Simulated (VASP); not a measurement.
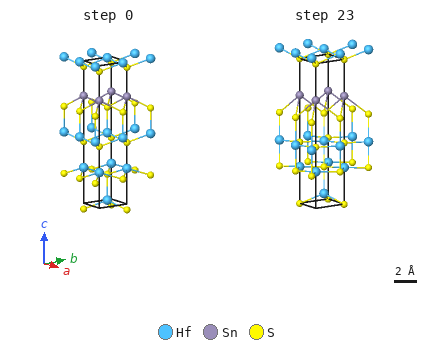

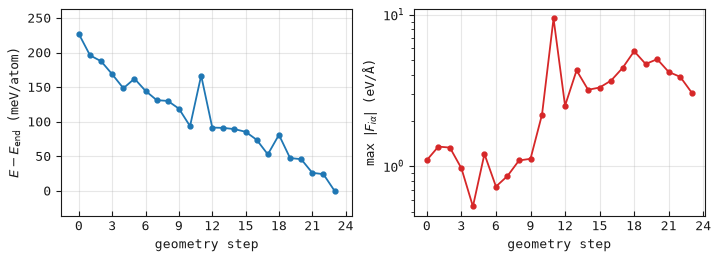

First and last geometry of a relaxation of solid Hf3SnS4 (a generated structure, set up in P3m1), with the history of the run. A ball-and-stick model of the cell of the calculation, seen slightly off an axis.

The run lets cell and atoms move.

Level of theory: Kohn-Sham DFT of a periodic cell, PBE, VASP PAW PBE potentials, recommended (VASP 6.6.1).

Input
```
SYSTEM = Hf3SnS4
  ALGO = Fast
  EDIFF = 1E-4
  EDIFFG = -0.08
  ENCUT = 520
  GGA = PE
  IBRION = 2
  ISIF = 3
  ISMEAR = 0
  LASPH = .TRUE.
  LCHARG = .FALSE.
  LREAL = .FALSE.
  LWAVE = .FALSE.
  NELM = 60
  NSW = 24
  PREC = Normal
  SIGMA = 0.15
```

Command:
```bash
cat potpaw_PBE.64/Hf_pv/POTCAR potpaw_PBE.64/Sn_d/POTCAR potpaw_PBE.64/S/POTCAR > POTCAR
mpirun -np 1 vasp_std > vasp.out
```

Read the history and describe the run.

Answer. The relaxation stopped without meeting its thresholds, so the last structure isn't shown to be converged. Over 23 geometry steps the energy falls by 227 meV per atom. Largest force component: 1.1 eV/Å at the start, 3.1 eV/Å at the end. Pressure: 5.33 GPa at the start and 1.01 GPa at the end. The atom that moves furthest relative to the cell is a Hf atom (0.86 Å along −c). By element the largest moves are Hf 0.86 Å, S 0.71 Å, Sn 0.11 Å. The drawn cell changes as follows: a = b 4.047 → 4.165 Å (+2.9 %), c 13.261 → 13.475 Å (+1.6 %); the volume changes by +7.6 %. Some distances before and after: Hf–S 3.865 → 2.415 Å, S–Sn 2.700 → 3.385 Å, Hf–Hf 3.911 → 3.325 Å, S–Sn 2.615 → 3.000 Å. New near contacts form: Hf–S (3.86 → 2.42 Å). Among the angles between lasting bonds that change: S–Hf–S 107.4° → 90.2°, Hf–S–Hf 107.4° → 90.2°, Hf–S–Hf 107.3° → 92.9°. The space group stays P3m1 (No. 156).

```tsv
step	E − E(0), meV/atom	largest force component, eV/Å	pressure, GPa	volume, Å³/atom
0	0.00	1.0961	5.33	23.512
1	-30.73	1.3452	-3.53	26.268
2	-39.29	1.3253	-1.10	25.331
3	-58.17	0.9671	-0.78	25.244
4	-78.33	0.5415	0.01	25.091
5	-64.48	1.2014	2.73	24.767
6	-82.20	0.7326	0.72	24.992
7	-95.55	0.8602	-0.59	25.474
8	-96.66	1.0895	-1.01	25.669
9	-107.88	1.1171	-0.79	25.588
10	-133.19	2.1904	0.16	25.345
11	-59.94	9.4467	5.10	24.851
12	-135.21	2.5060	0.39	25.298
13	-135.68	4.2879	1.50	25.135
14	-137.46	3.1923	0.86	25.223
15	-141.32	3.3027	0.86	25.214
16	-152.94	3.6732	1.02	25.187
17	-174.01	4.4547	1.44	25.131
18	-145.69	5.7383	3.71	25.016
19	-179.31	4.7236	1.64	25.109
20	-180.94	5.0845	2.17	25.076
21	-200.68	4.1848	1.85	25.167
22	-202.61	3.8866	1.84	25.200
23	-226.63	3.0556	1.01	25.309
```

Run time: the PBE cell relaxation behind this (8 atoms in its input) lasted 8.4 min of wall time on one MPI rank of Intel Xeon Platinum 8259CL (Skylake/Cascade Lake). The host was shared, so the time is rough.
